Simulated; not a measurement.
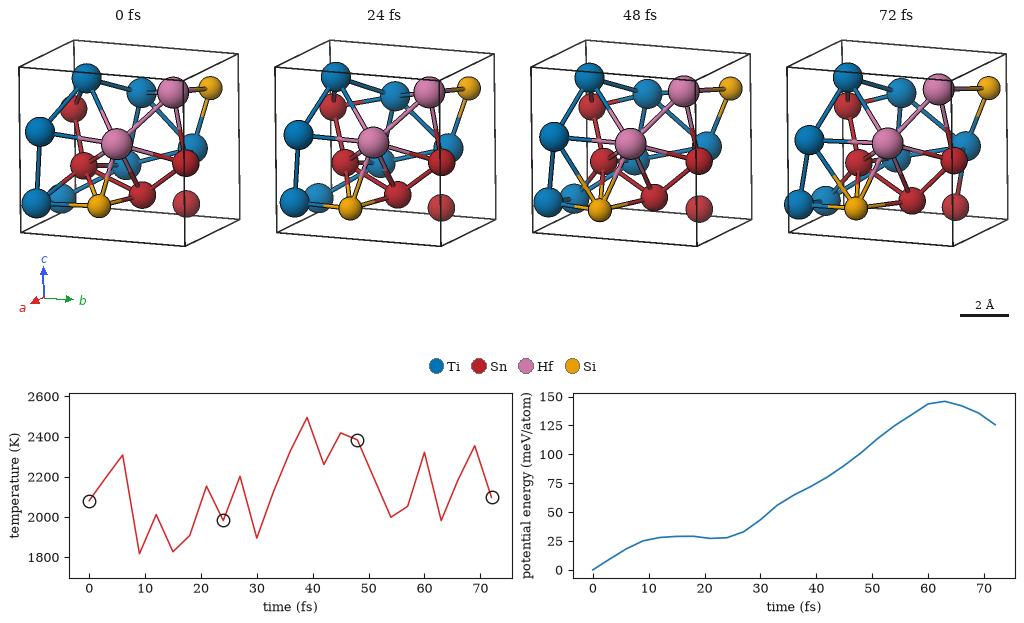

Molecular dynamics of an amorphous cell of composition Hf$_{2}$Ti$_{7}$Si$_{2}$Sn$_{5}$ (16 atoms in the cell), 72 fs long. Frames and the history of the run. Style: ball-and-stick. Shown: the simulation cell, slightly off an axis. Bonds to atoms that aren't drawn are left out.

The calculation used DFT PBE, scalar-relativistic, plane waves, PAW. Settings: plane-wave cutoff 320 eV; k-point mesh 1 × 1 × 1; Fermi-Dirac smearing 0.191 eV; volume 1.05 times that of the reference cell; set temperature 2220 K; time step 3 fs.

Input file:
```yaml
crystal:
  lattice:
    - [6.950275, -0.096084, 0.111744]
    - [-0.096084, 7.292848, -0.097947]
    - [0.111744, -0.097947, 7.142018]
  atoms:
    - { symbol: Ti, position: [0.3848211946, 0.0415982086, 0.1087316627] }
    - { symbol: Ti, position: [0.3211670023, 0.5175344279, 0.7762593254] }
    - { symbol: Ti, position: [0.9884506867, 0.1205803707, 0.6171679653] }
    - { symbol: Ti, position: [0.9481052763, 0.0807950799, 0.1753108668] }
    - { symbol: Ti, position: [0.6893827008, 0.3075181757, 0.9071143585] }
    - { symbol: Ti, position: [0.2401705358, 0.3921565237, 0.317172616] }
    - { symbol: Ti, position: [0.2614877027, 0.8053797705, 0.4555462934] }
    - { symbol: Sn, position: [0.4086375683, 0.1311964239, 0.662014993] }
    - { symbol: Sn, position: [0.6265739051, 0.2639615103, 0.3646375122] }
    - { symbol: Sn, position: [0.1006143308, 0.7085712584, 0.0857958149] }
    - { symbol: Sn, position: [0.6746757085, 0.9015478936, 0.4413011757] }
    - { symbol: Sn, position: [0.5883555424, 0.605601529, 0.2101612684] }
    - { symbol: Hf, position: [0.8796342484, 0.5510469586, 0.5604880018] }
    - { symbol: Hf, position: [0.7070280562, 0.8395937858, 0.8677136649] }
    - { symbol: Si, position: [0.1967266864, 0.8955077429, 0.8161879981] }
    - { symbol: Si, position: [0.8961282236, 0.4447434023, 0.1803393832] }
  symmetry: { detect: false }
basis:
  ecutwfc: 320
  xc_grid: 1
kpoints:
  mp_grid: { grid: [1, 1, 1], shift: [0.25, 0.25, 0.25] }
hamiltonian:
  xc: pbe
scf:
  occupations: { method: fermi_dirac, width: 0.1913 }
  lower_state_search: "off"
  convergence: { dr2_threshold: 1.0e-05 }
output:
  forces: true
  stress: true
md:
  timestep: 3.0
  n_steps: 24
  ensemble: nvt_langevin
  friction: 0.03
  temperature: 2220.0
  initial_velocities: maxwell_boltzmann
  seed: 28925
```

Launched with:
```bash
dft run input.yaml --threads 2 --pin off --max-ram 5120MiB --backend cpu --events-out ev --progress --plain --runs-dir out
```

> What happens in this trajectory?

In the second half of the run the atoms are, in the root-mean-square, this far from where they began (common drift taken out): Si 0.48 Å, Ti 0.38 Å, Sn 0.31 Å, Hf 0.16 Å. The run lasts only 72 fs, too short to tell vibration from diffusion. Over the second half the temperature averages 2236 K (spread ±160 K). The potential energy still changes at the end, so equilibrium isn't shown. The potential energy in the second half lies on average 113 meV per atom above the first frame. The mean pressure there is 1.7 GPa.

Limits of the set-up: the cutoff lies below the recommended one; the periodic images lie only 7.0 Å apart, so the values are limited by the cell's size.

Cost: 64 s on 2 threads of Arm Neoverse V1 (shared host), peak memory 0.54 GiB.
